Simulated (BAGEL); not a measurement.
# P2H4 (diphosphine) at 6 levels

Wanted: a comparison of 6 runs (HF/STO-3G, HF/3-21G, HF/def2-SVP, B3LYP/6-31G*, CASCI(8,8)/6-31G, CASCI(4,4)/def2-SVP) of P2H4 (diphosphine). 

Program for the calculation: BAGEL 1.2.2.

4 further runs of the same task are left out: 1 that didn't finish, 3 set aside as unsound or not needed.

## Step 1: The system as given

The species is P2H4 (6 atoms), meant as a singlet with charge 0. As SMILES, `PP`. The shape is that of a PBE0-D4/def2-TZVP optimisation. This is one conformer, not always the lowest.

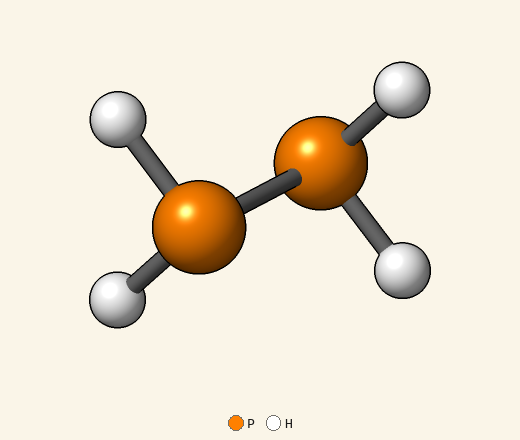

The structure, seen from a chosen angle (phosphorus orange, hydrogen white).

## Step 2: A single-point energy at HF/STO-3G (run 1)

Input file calc.json:

```json
{ "bagel": [

{
  "title": "molecule",
  "basis": "sto-3g",
  "df_basis": "qzvpp-jkfit",
  "angstrom": false,
  "geometry": [
    { "atom": "P", "xyz": [     0.68993901,    -1.98194476,    -0.15552446 ] },
    { "atom": "P", "xyz": [    -0.69012798,     1.98251168,     0.14758761 ] },
    { "atom": "H", "xyz": [    -0.93919388,    -2.87540727,     1.78579119 ] },
    { "atom": "H", "xyz": [    -1.08111232,    -2.63219952,    -2.06906113 ] },
    { "atom": "H", "xyz": [     0.95015430,     2.88107645,    -1.78182276 ] },
    { "atom": "H", "xyz": [     1.07034088,     2.62596342,     2.07302956 ] }
  ]
},

{
  "title": "hf",
  "charge": 0,
  "df": false
},

{
  "title": "print",
  "file": "orbitals.molden",
  "orbitals": true
}

]}
```

The run is started by

```sh
$ BAGEL_NUM_THREADS=1 BAGEL calc.json > calc.out
```

The program printed:

```text
* using 1 threads per process

  ===============================================================
  ===============================================================

  *** Geometry ***

  { "atom" : "P", "xyz" : [      0.689939,     -1.981945,     -0.155524 ] },
  { "atom" : "P", "xyz" : [     -0.690128,      1.982512,      0.147588 ] },
  { "atom" : "H", "xyz" : [     -0.939194,     -2.875407,      1.785791 ] },
  { "atom" : "H", "xyz" : [     -1.081112,     -2.632200,     -2.069061 ] },
  { "atom" : "H", "xyz" : [      0.950154,      2.881076,     -1.781823 ] },
  { "atom" : "H", "xyz" : [      1.070341,      2.625963,      2.073030 ] },

  Number of auxiliary basis functions:      328

  Since a DF basis is specified, we compute 2- and 3-index integrals:
    o Being stored without compression. Storage requirement is 0.001 GB

  Number of basis functions:       22
  Number of electrons      :       34

    * METHOD: MOLECULE                             0.05

  *** RHF ***

  === Nuclear Repulsion ===
    88.6190539251

      * DIIS with orbital gradients will be used.

  === RHF iteration (sto-3g) ===
      0       -676.11557413          0.00933929           0.02
      1       -676.13395431          0.00231175           0.02
      2       -676.13611741          0.00046838           0.02
      3       -676.13623190          0.00010547           0.02
      4       -676.13623626          0.00001716           0.02
      5       -676.13623635          0.00000206           0.02
      6       -676.13623635          0.00000047           0.02
      7       -676.13623635          0.00000005           0.02
      8       -676.13623635          0.00000001           0.01
      9       -676.13623635          0.00000000           0.01
    * SCF iteration converged.

    * Permanent dipole moment:
           (   -0.000072,     0.000016,    -0.000738) a.u.

    * METHOD: HF                                   0.20

    * METHOD: PRINT                                0.00

  ===============================================================
```

Wall time 0.38 s (1 thread of Arm Neoverse V2, shared host); peak memory 0.081 GiB.

## Step 3: A single-point energy at HF/3-21G (run 2)

Input file input.json:

```json
{ "bagel": [

{
  "title": "molecule",
  "basis": "3-21g",
  "df_basis": "qzvpp-jkfit",
  "angstrom": "false",
  "geometry": [
    { "atom": "P", "xyz": [     0.68993901,    -1.98194476,    -0.15552446 ] },
    { "atom": "P", "xyz": [    -0.69012798,     1.98251168,     0.14758761 ] },
    { "atom": "H", "xyz": [    -0.93919388,    -2.87540727,     1.78579119 ] },
    { "atom": "H", "xyz": [    -1.08111232,    -2.63219952,    -2.06906113 ] },
    { "atom": "H", "xyz": [     0.95015430,     2.88107645,    -1.78182276 ] },
    { "atom": "H", "xyz": [     1.07034088,     2.62596342,     2.07302956 ] }
  ]
},

{
  "title": "hf",
  "df": "false"
},

{
  "title": "print",
  "file": "orbitals.molden",
  "orbitals": "true"
}

]}
```

The run is started by

```sh
$ BAGEL_NUM_THREADS=1 BAGEL input.json > input.out
```

The program printed:

```text
* using 1 threads per process

  ===============================================================
  ===============================================================

  *** Geometry ***

  { "atom" : "P", "xyz" : [      0.689939,     -1.981945,     -0.155524 ] },
  { "atom" : "P", "xyz" : [     -0.690128,      1.982512,      0.147588 ] },
  { "atom" : "H", "xyz" : [     -0.939194,     -2.875407,      1.785791 ] },
  { "atom" : "H", "xyz" : [     -1.081112,     -2.632200,     -2.069061 ] },
  { "atom" : "H", "xyz" : [      0.950154,      2.881076,     -1.781823 ] },
  { "atom" : "H", "xyz" : [      1.070341,      2.625963,      2.073030 ] },

  Number of auxiliary basis functions:      328

  Since a DF basis is specified, we compute 2- and 3-index integrals:
    o Being stored without compression. Storage requirement is 0.003 GB

  Number of basis functions:       34
  Number of electrons      :       34

    * METHOD: MOLECULE                             0.05

  *** RHF ***

  === Nuclear Repulsion ===
    88.6190539251

      * DIIS with orbital gradients will be used.

  === RHF iteration (3-21g) ===
      0       -678.23968119          0.03200109           0.02
      1       -680.06328526          0.03008905           0.02
      2       -680.24785930          0.00913901           0.02
[... 8 lines of this table left out ...]
     11       -680.27012546          0.00000001           0.02
    * SCF iteration converged.

    * Permanent dipole moment:
           (   -0.000109,     0.000098,    -0.002123) a.u.

    * METHOD: HF                                   0.25

    * METHOD: PRINT                                0.00

  ===============================================================
```

Run time: 0.44 s. Hardware: 1 thread of Arm Neoverse V2, shared host; peak memory 0.081 GiB.

Run 3 isn't shown in full; the table further down has it.

## Step 4: The energy at B3LYP/6-31G(d) (density fitting with qzvpp-jkfit, spherical functions) (run 4)

Input file input.json:

```json
{ "bagel" : [

{
  "title" : "molecule",
  "basis" : "6-31gs.json",
  "df_basis" : "qzvpp-jkfit",
  "angstrom" : false,
  "geometry" : [
    { "atom" : "P", "xyz" : [     0.68993901,    -1.98194476,    -0.15552446 ] },
    { "atom" : "P", "xyz" : [    -0.69012798,     1.98251168,     0.14758761 ] },
    { "atom" : "H", "xyz" : [    -0.93919388,    -2.87540727,     1.78579119 ] },
    { "atom" : "H", "xyz" : [    -1.08111232,    -2.63219952,    -2.06906113 ] },
    { "atom" : "H", "xyz" : [     0.95015430,     2.88107645,    -1.78182276 ] },
    { "atom" : "H", "xyz" : [     1.07034088,     2.62596342,     2.07302956 ] }
  ]
},

{
  "title" : "ks",
  "xc_func" : "b3lyp"
},

{
  "title" : "print",
  "file" : "orbitals.molden",
  "orbitals" : true
}

]}
```

The basis set 6-31G* is read from a file made from the Basis Set Exchange's data (not shown).

The run is started by

```sh
$ BAGEL_NUM_THREADS=1 BAGEL input.json > input.out
```

The program printed:

```text
* using 1 threads per process

  ===============================================================
  ===============================================================

  *** Geometry ***

[... 19 lines left out ...]
    * Removing 8741 points whose weight is below 1.00e-10
[... 2 lines left out ...]
  === Nuclear Repulsion ===
    88.6190539251

       - DIIS with orbital gradients will be used.

  === KS iteration (b3lyp / 6-31gs.json) ===
      0       -673.67865717          0.16430519           0.12
      1       -680.28526293          0.09043880           0.09
      2       -681.04529847          0.13338958           0.08
[... 10 lines of this table left out ...]
     13       -685.08954373          0.00000000           0.08
    * SCF iteration converged.

    * Permanent dipole moment:
           (   -0.000098,     0.000077,    -0.001702) a.u.

    * METHOD: KS                                   1.38

    * METHOD: PRINT                                0.00

  ===============================================================
```

Wall time 1.6 s (1 thread of Arm Neoverse V2, shared host); peak memory 0.21 GiB.

Run 5 isn't shown in full; the table further down has it.

## Step 5: The energy at CASCI(4,4)/def2-SVP (DC, density fitting with tzvpp-jkfit, Cartesian functions) (run 6)

Input file input.json:

```json
{ "bagel" : [

{
  "title" : "molecule",
  "basis" : "svp",
  "df_basis" : "tzvpp-jkfit",
  "angstrom" : true,
  "cartesian" : true,
  "finite_nucleus" : true,
  "geometry" : [
    { "atom" : "P", "xyz" : [    0.365100,   -1.048800,   -0.082300 ] },
    { "atom" : "P", "xyz" : [   -0.365200,    1.049100,    0.078100 ] },
    { "atom" : "H", "xyz" : [   -0.497000,   -1.521600,    0.945000 ] },
    { "atom" : "H", "xyz" : [   -0.572100,   -1.392900,   -1.094900 ] },
    { "atom" : "H", "xyz" : [    0.502800,    1.524600,   -0.942900 ] },
    { "atom" : "H", "xyz" : [    0.566400,    1.389600,    1.097000 ] }
  ]
},
{
  "title" : "hf"
},
{
  "title" : "dhf",
  "gaunt" : false,
  "breit" : false
},
{
  "title" : "zfci",
  "state" : [2, 0, 1],
  "ncore" : 15,
  "norb" : 4,
  "gaunt" : false,
  "breit" : false
}

]}
```

The run is started by

```sh
$ BAGEL_NUM_THREADS=1 BAGEL input.json > input.out
```

The program printed:

```text
* using 1 threads per process

  ===============================================================
  ===============================================================

  Cartesian basis functions are used
  *** Geometry ***

[... 59 lines left out ...]
imaginary part of energy is nonzero!! Perhaps Fock is not Hermite for some reasons 5.910031546e-11
[... 99 lines left out ...]
                 * error                                       0.00
[... 109 lines left out ...]
                 * error                                       0.00
[... 9 lines left out ...]
                 * error                                       0.00
[... 9 lines left out ...]
                 * error                                       0.00
[... 9 lines left out ...]
                 * error                                       0.00
[... 9 lines left out ...]
                 * error                                       0.00
[... 9 lines left out ...]
                 * error                                       0.00
[... 18 lines left out ...]
     * ci vector, state   0
[... 50 lines left out ...]
     * ci vector, state   1
[... 4 lines left out ...]
     * ci vector, state   2
       2aa.  (0.0743777201,0.4130570512)
       aa2.  (0.0089912031,0.0519061101)

     * ci vector, state   3
       2aa.  (0.4600783409,-0.3514534204)
       aa2.  (0.0572003259,-0.0453468916)
       a2.a  (-0.0077759333,0.0695720105)

     * ci vector, state   4
       2a.a  (-0.4456445136,0.1929492286)

     * ci vector, state   0

     * ci vector, state   1

     * ci vector, state   2

     * ci vector, state   3

     * ci vector, state   4

    * METHOD: ZFCI                                 2.04

  ===============================================================
```

It took 20 s on 1 thread of Arm Neoverse V2, shared host; peak memory 0.39 GiB.

The roots found:

```csv
excited state,energy (eV)
1,5.227
2,5.227
3,5.227
4,7.106
```

## Step 6: All runs side by side

```csv
run,level,integral approximation,active rule,energy (Eh),dipole moment (D),HOMO energy (eV),LUMO energy (eV),wall time
1,HF/STO-3G,none,–,-676.136236,0.00,-6.51,9.63,0.38 s
2,HF/3-21G,none,–,-680.270125,0.01,-9.36,3.19,0.44 s
3,HF/def2-SVP,none,–,-683.576858,0.00,-9.29,3.94,1.3 s
4,"B3LYP/6-31G* (density fitting with qzvpp-jkfit, spherical functions)",qzvpp-jkfit,–,-685.089544,0.00,-6.60,-0.24,1.6 s
5,"CASCI(8,8)/6-31G (DC, density fitting with svp-jkfit)",svp-jkfit,frontier,-685.332446,–,–,–,17 s
6,"CASCI(4,4)/def2-SVP (DC, density fitting with tzvpp-jkfit, Cartesian functions)",tzvpp-jkfit,frontier,-685.235127,–,–,–,20 s
```

## Step 7: What came out

| quantity | value |
| --- | --- |
| run 6: total energy | -685.23513 Eh |
| run 6: lowest excitation energy within this active space | 5.23 eV |

**Reading.** Over runs 1, 2, 3, 4 the HOMO–LUMO gap runs from 6.35 eV (B3LYP/6-31G*) to 16.15 eV (HF/STO-3G). The two ends differ in method and basis. Some runs of one species differ in core potentials or relativity; totals across that change don't compare. In run 1 the basis is minimal, so the values are rough. All runs together took 40 s, the longest 20 s.
